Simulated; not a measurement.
# Infrared and Raman lines of KBr

KBr in the hexagonal space group P6₃/mmc; a = 5.423 Å and c = 6.323 Å. The modes were computed with LDA by linear response (a plane-wave cutoff of 420 eV and 6 × 6 × 4 k-points), at the computed lattice constants. Each line is drawn with a width of 12 cm⁻¹, chosen for the plot; the lines are those of transverse modes, and the longitudinal ones of polar modes lie higher.

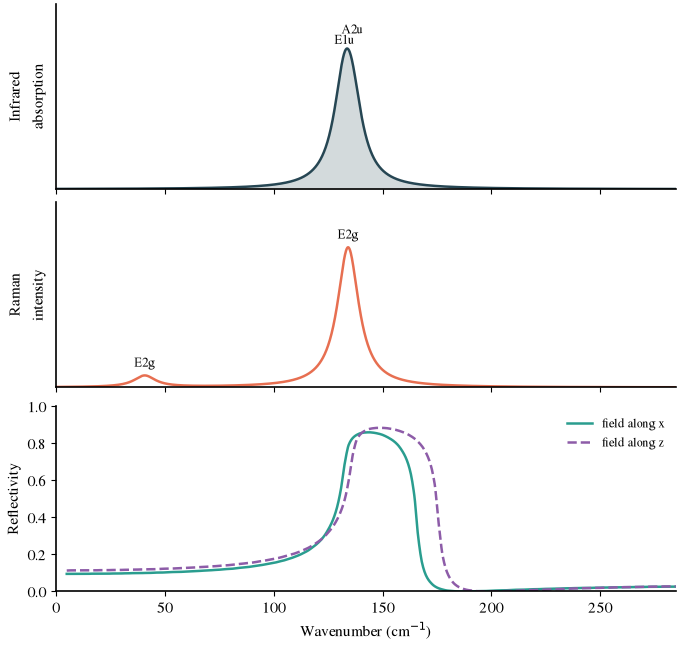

The primitive cell has four atoms, so there are 9 optical modes at the zone centre; they fall on six frequencies. The strongest infrared line is the E1u one at 132.5 cm⁻¹. In the Raman spectrum the E2g mode at 134.2 cm⁻¹ stands out. No mode appears in both spectra, as must be in a crystal with inversion symmetry. The modes at 65 and 147 cm⁻¹ have next to no strength in either spectrum. With the field along x more than 80 % of the light is reflected from about 135 to 155 cm⁻¹: the reststrahlen band. The reflectivity treats each mode as an oscillator whose damping is assumed to be 2 % of its frequency.

| frequency (cm⁻¹) | modes | infrared (strongest = 100) | Raman (strongest = 100) |
| --- | --- | --- | --- |
| 40.8 | 2 | 0 | 8.2 |
| 65.1 | 1 | 0 | 0 |
| 132.5 | 2 | 100 | 0 |
| 134.2 | 2 | 0 | 100 |
| 136.0 | 1 | 66 | 0 |
| 146.7 | 1 | 0 | 0 |

The structure was drawn up for calculations; no measured crystal of this kind stands behind it.

Run time: 67 s on 4 threads of Intel Xeon Platinum 8488C (Sapphire Rapids), shared host (DFPT phonons and Raman tensors, LDA, KBr, 4 atoms, k-mesh 6×6×4, cutoff 420 eV).
